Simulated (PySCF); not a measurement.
# Single-point calculation of CaCl

The run: single-point calculation of CaCl (calcium monochloride), multiplicity 2. Method and program: NEVPT2/STO-3G, ROHF (PySCF 2.14.0).

The geometry comes from this level: PBE0-D4/def2-TZVP. Figures and captions count atoms from 1; the log counts them from 0 in places.

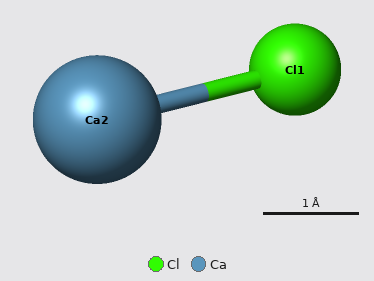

Fig. 1: The structure (ball-and-stick view, seen at a tilt; atoms are numbered from 1 in the order of the input). Sticks mark near contacts. Bond lengths as drawn: Ca–Cl 2.43 Å.

The input (input.py):
```python
import numpy
from pyscf import gto, scf, mp, mcscf, mrpt

mol = gto.Mole()
mol.atom = '''
Cl   0.000000   0.000000  -0.032760
Ca   0.000000   0.000000   2.397140
'''
mol.max_memory = 1860
mol.charge = 0
mol.verbose = 4
mol.spin = 1
mol.basis = 'sto-3g'
mol.build()

myscf = scf.ROHF(mol)
myscf.conv_tol = 1e-10
myscf.kernel()
if not myscf.converged:
    myscf = myscf.newton().run(myscf.mo_coeff, myscf.mo_occ)

pt = mp.MP2(scf.addons.convert_to_uhf(myscf)).run()
noons, natorbs = mcscf.addons.make_natural_orbitals(pt)
print('natural occupations', numpy.round(noons[:40], 4))
cas = mcscf.CASSCF(myscf, 3, 3)
cas.fix_spin_(ss=0.75)
cas.natorb = True
cas.kernel(natorbs)
e_pt2 = mrpt.NEVPT(cas).kernel()
energy = cas.e_tot + e_pt2
print('Final energy', energy)
```

Run on 1 thread of Arm Neoverse V1, 24 GiB of memory available, shared host.

Command:
```bash
OMP_NUM_THREADS=1 python input.py
```

Log:
```
PySCF version 2.14.0

[INPUT] num. atoms = 2
[INPUT] num. electrons = 37
[INPUT] charge = 0
[INPUT] spin (= nelec alpha-beta = 2S) = 1
[INPUT] symmetry False subgroup None
[INPUT] Mole.unit = angstrom
[INPUT] Symbol           X                Y                Z      unit          X                Y                Z       unit  Magmom
[INPUT]  1 Cl     0.000000000000   0.000000000000  -0.032760000000 AA    0.000000000000   0.000000000000  -0.061907427841 Bohr   0.0
[INPUT]  2 Ca     0.000000000000   0.000000000000   2.397140000000 AA    0.000000000000   0.000000000000   4.529938082240 Bohr   0.0

nuclear repulsion = 74.0443029395449
number of shells = 12
number of NR pGTOs = 66
number of NR cGTOs = 22
basis = sto-3g
ecp = {}

******** <class 'pyscf.scf.rohf.ROHF'> ********
method = ROHF
initial guess = minao
damping factor = 0
level_shift factor = 0
DIIS = <class 'pyscf.scf.diis.CDIIS'>
diis_start_cycle = 1
diis_space = 8
diis_damp = 0
SCF conv_tol = 1e-10
SCF conv_tol_grad = None
SCF max_cycles = 50
direct_scf = True
direct_scf_tol = 1e-13
num. doubly occ = 18  num. singly occ = 1
Set gradient conv threshold to 1e-05
init E= -1123.78036045432
  HOMO = -0.134644319233816  LUMO = 0.149097003967717  gap/eV = 7.72099
cycle= 1 E= -1124.57733151111  delta_E= -0.797  |g|= 0.148  |ddm|= 1.47
  HOMO = -0.0614694896258752  LUMO = 0.185914787599284  gap/eV = 6.73167
cycle= 2 E= -1124.61332826502  delta_E= -0.036  |g|= 0.0249  |ddm|= 0.688
  HOMO = -0.043676720206443  LUMO = 0.198084775616476  gap/eV = 6.57867
cycle= 3 E= -1124.61522642126  delta_E= -0.0019  |g|= 0.00725  |ddm|= 0.14
  HOMO = -0.0429821080319616  LUMO = 0.1980762767956  gap/eV = 6.55953
cycle= 4 E= -1124.61538796359  delta_E= -0.000162  |g|= 0.000728  |ddm|= 0.0576
  HOMO = -0.0424365152071683  LUMO = 0.198095103461466  gap/eV = 6.54520
cycle= 5 E= -1124.61538847553  delta_E= -5.12e-07  |g|= 0.000118  |ddm|= 0.00208
  HOMO = -0.0424785785082827  LUMO = 0.198097007078952  gap/eV = 6.54640
cycle= 6 E= -1124.61538851128  delta_E= -3.58e-08  |g|= 2.1e-05  |ddm|= 0.000942
  HOMO = -0.042471153054551  LUMO = 0.198097664001299  gap/eV = 6.54621
cycle= 7 E= -1124.61538851233  delta_E= -1.04e-09  |g|= 5.35e-06  |ddm|= 0.00012
  HOMO = -0.0424716807008019  LUMO = 0.198097713809563  gap/eV = 6.54623
cycle= 8 E= -1124.61538851237  delta_E= -4.16e-11  |g|= 1.91e-07  |ddm|= 2.44e-05
  HOMO = -0.0424718328470898  LUMO = 0.198097721676787  gap/eV = 6.54623
Extra cycle  E= -1124.61538851237  delta_E= -6.82e-13  |g|= 3.46e-08  |ddm|= 7.85e-07
converged SCF energy = -1124.61538851237

******** <class 'pyscf.mp.ump2.UMP2'> ********
nocc = (np.int64(19), np.int64(18)), nmo = (22, 22)
E(UMP2) = -1124.62689911044  E_corr = -0.011510598072408
E(SCS-UMP2) = -1124.62683306745  E_corr = -0.011444555083552
E_corr(same-spin) = -0.00273249531154337
E_corr(oppo-spin) = -0.0087781027608646
natural occupations [2.     2.     2.     2.     2.     2.     2.     2.     2.     2.
 1.9999 1.9998 1.9994 1.9992 1.9992 1.997  1.997  1.9936 1.0004 0.0058
 0.0044 0.0044]

******** <class 'pyscf.mcscf.mc1step.CASSCF'> ********
CAS (2e+1e, 3o), ncore = 17, nvir = 2
max_cycle_macro = 50
max_cycle_micro = 4
conv_tol = 1e-07
conv_tol_grad = None
orbital rotation max_stepsize = 0.02
orbital rotation threshold for CI restart = 0.01
augmented hessian ah_max_cycle = 30
augmented hessian ah_conv_tol = 1e-12
augmented hessian ah_linear dependence = 1e-14
augmented hessian ah_level shift = 1e-08
augmented hessian ah_start_tol = 2.5
augmented hessian ah_start_cycle = 3
augmented hessian ah_grad_trust_region = 3
kf_trust_region = 3
kf_interval = 4
ci_response_space = 4
ci_grad_trust_region = 3
with_dep4 0
natorb = True
canonicalization = True
sorting_mo_energy = False
ao2mo_level = 2
internal_rotation = False
******** <class 'pyscf.fci.addons.SpinPenaltyFCISolver'> ********
max. cycles = 50
conv_tol = 1e-08
davidson only = True
linear dependence = 1e-12
level shift = 0.001
max iter space = 12
nroots = 1
pspace_size = 400
spin = None
CASCI E = -1124.61848254896  S^2 = 0.7500000
Set conv_tol_grad to 0.000316228
macro iter   1 ( 17 JK    4 micro), CASSCF E = -1124.61849231522  dE = -9.76626120e-06  S^2 = 0.7500000
               |grad[o]|=0.00685  |grad[c]|=0.00151  |ddm|=0.00634  |maxRot[o]|=0.0288
macro iter   2 ( 20 JK    4 micro), CASSCF E = -1124.61835816567  dE =  1.34149552e-04  S^2 = 0.7500000
               |grad[o]|=0.000734  |grad[c]|=0.00233  |ddm|=0.00132  |maxRot[o]|=  0.1
macro iter   3 ( 21 JK    4 micro), CASSCF E = -1124.61853369655  dE = -1.75530877e-04  S^2 = 0.7500000
               |grad[o]|=0.0014  |grad[c]|=0.00269  |ddm|=0.000979  |maxRot[o]|=0.0958
macro iter   4 ( 18 JK    4 micro), CASSCF E = -1124.61852344852  dE =  1.02480251e-05  S^2 = 0.7500000
               |grad[o]|=0.000462  |grad[c]|=0.000879  |ddm|=0.000421  |maxRot[o]|=0.0211
macro iter   5 ( 11 JK    2 micro), CASSCF E = -1124.61854392617  dE = -2.04776456e-05  S^2 = 0.7500000
               |grad[o]|=0.000541  |grad[c]|=0.000412  |ddm|=0.000542  |maxRot[o]|=0.0261
macro iter   6 (  7 JK    2 micro), CASSCF E = -1124.61854561656  dE = -1.69039504e-06  S^2 = 0.7500000
               |grad[o]|=0.000237  |grad[c]|=0.000169  |ddm|=0.000221  |maxRot[o]|=0.00372
macro iter   7 (  4 JK    1 micro), CASSCF E = -1124.61854935021  dE = -3.73364242e-06  S^2 = 0.7500000
               |grad[o]|=0.0002  |grad[c]|=0.000289  |ddm|=0.00027  |maxRot[o]|=0.0185
macro iter   8 (  3 JK    1 micro), CASSCF E = -1124.61854935690  dE = -6.69683686e-09  S^2 = 0.7500000
               |grad[o]|=5.04e-05  |grad[c]|=2.8e-05  |ddm|=6.38e-05  |maxRot[o]|=0.000437
1-step CASSCF converged in   8 macro (101 JK  22 micro) steps
CASSCF canonicalization
Natural occ [1.99299227 1.00069952 0.0063082 ]
Natural orbital (expansion on meta-Lowdin AOs) in CAS space
               #1        #2        #3
0 Cl 1s          0.00021   0.00010  -0.00048
0 Cl 2s          0.00356  -0.00147   0.00895
0 Cl 3s          0.15852   0.12929  -0.04243
0 Cl 2px         0.00000   0.00000  -0.00000
0 Cl 2py         0.00000   0.00000  -0.00000
0 Cl 2pz        -0.01054  -0.00321   0.01000
0 Cl 3px        -0.00000  -0.00000   0.00000
0 Cl 3py        -0.00000  -0.00000   0.00000
0 Cl 3pz         0.90252   0.28208  -0.24512
1 Ca 1s         -0.00028   0.00052  -0.00029
1 Ca 2s          0.00188  -0.00396   0.00299
1 Ca 3s         -0.02908  -0.00136   0.00399
1 Ca 4s          0.36806  -0.87734   0.29900
1 Ca 2px        -0.00000  -0.00000  -0.00000
1 Ca 2py        -0.00000  -0.00000  -0.00000
1 Ca 2pz        -0.00179  -0.00097  -0.00305
1 Ca 3px         0.00000   0.00000   0.00000
1 Ca 3py         0.00000   0.00000   0.00000
1 Ca 3pz         0.08783   0.01448   0.01106
1 Ca 4px        -0.00000  -0.00000  -0.00000
1 Ca 4py        -0.00000  -0.00000  -0.00000
1 Ca 4pz        -0.12715  -0.36572  -0.92107
<CAS-nat-orb|mo-hf>  18     16       0.95593453
<CAS-nat-orb|mo-hf>  19     19      -0.99967013
<CAS-nat-orb|mo-hf>  20     22      -0.99994719
CASSCF energy = -1124.61854935690
CASCI E = -1124.61854935690  E(CI) = -1.79677994120675  S^2 = 0.7500000

******** <class 'pyscf.mrpt.nevpt2.NEVPT'> ********
NEVPT2 (2e+1e, 3o), ncore = 17, nvir = 2
root = 0
Natural occ [1.99299227 1.00069952 0.0063082 ]
Natural orbital (expansion on meta-Lowdin AOs) in CAS space
               #1        #2        #3
0 Cl 1s          0.00021   0.00010  -0.00048
0 Cl 2s          0.00356  -0.00147   0.00895
0 Cl 3s          0.15852   0.12929  -0.04243
0 Cl 2px         0.00000   0.00000  -0.00000
0 Cl 2py         0.00000   0.00000  -0.00000
0 Cl 2pz        -0.01054  -0.00321   0.01000
0 Cl 3px        -0.00000  -0.00000   0.00000
0 Cl 3py        -0.00000  -0.00000   0.00000
0 Cl 3pz         0.90252   0.28208  -0.24512
1 Ca 1s         -0.00028   0.00052  -0.00029
1 Ca 2s          0.00188  -0.00396   0.00299
1 Ca 3s         -0.02908  -0.00136   0.00399
1 Ca 4s          0.36806  -0.87734   0.29900
1 Ca 2px        -0.00000  -0.00000  -0.00000
1 Ca 2py        -0.00000  -0.00000  -0.00000
1 Ca 2pz        -0.00179  -0.00097  -0.00305
1 Ca 3px         0.00000   0.00000   0.00000
1 Ca 3py         0.00000   0.00000   0.00000
1 Ca 3pz         0.08783   0.01448   0.01106
1 Ca 4px        -0.00000  -0.00000  -0.00000
1 Ca 4py        -0.00000  -0.00000  -0.00000
1 Ca 4pz        -0.12715  -0.36572  -0.92107
<CAS-nat-orb|mo-hf>  18     16       0.95593453
<CAS-nat-orb|mo-hf>  19     19      -0.99967013
<CAS-nat-orb|mo-hf>  20     22      -0.99994719
Sr    (-1)',   E = -0.00000000000000
Si    (+1)',   E = -0.00010817239787
Sijrs (0)  ,   E = -0.00286492971954
Sijr  (+1) ,   E = -0.00153374249808
Srsi  (-1) ,   E = -0.00001312746691
Srs   (-2) ,   E = -0.00057168353725
Sij   (+2) ,   E = -0.00042378116093
Sir   (0)' ,   E = -0.00455439467372
Nevpt2 Energy = -0.010069831454288
Final energy -1124.628619188357
```

Results in brief:

```csv
quantity,value
outcome,converged
total energy,−1124.628619 hartree
SCF energy,−1124.615389 hartree
correlation energy,−0.013231 hartree
basis functions,22
⟨S²⟩,0.750
wall time,1.3 s
peak memory,0.12 GiB
```
